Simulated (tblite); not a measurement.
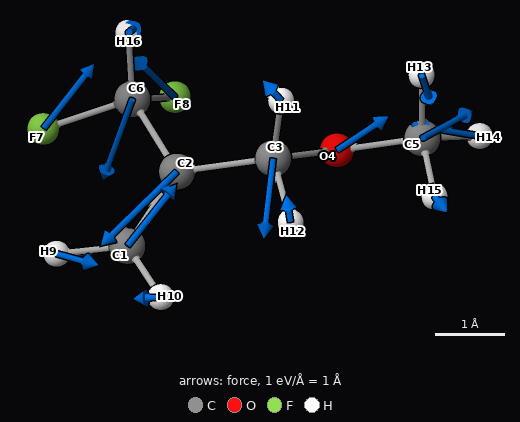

Starting geometry of C5H8F2O with the computed forces as blue arrows. A ball-and-stick model, seen at a tilt.

The calculation used tblite, GFN2-xTB geometry optimisation, gas phase. 

### What follows when this structure is relaxed?

It isn't relaxed: the largest force vector, on C2, is 1.64 eV/Å. The final displacements follow the starting forces only in part (cosine between the two patterns 0.35). F7 moves most after the best rigid fit: 2.12 Å. Largest moves by element: F 2.12 Å, H 1.89 Å, C 0.24 Å, O 0.20 Å. Some distances before and after: C5–H14 1.128 → 1.088 Å, C6–F7 1.394 → 1.363 Å, C6–F8 1.384 → 1.352 Å, C1–C2 1.349 → 1.321 Å. Among the angles between lasting bonds that change: C3–O4–C5 104.9° → 112.9°, F8–C6–H16 115.1° → 108.4°, C3–C2–C6 119.4° → 113.0°. Among other motions, groups turn about C2–C6 by about 110°. Over 160 geometry steps the energy falls by 12.3 kcal/mol.

Timing: the GFN2-xTB geometry optimisation behind this (16 atoms in its input) needed 1.6 s of wall time on one thread of Arm Neoverse N1, with a peak memory of 0.18 GiB. The host was shared with other jobs.
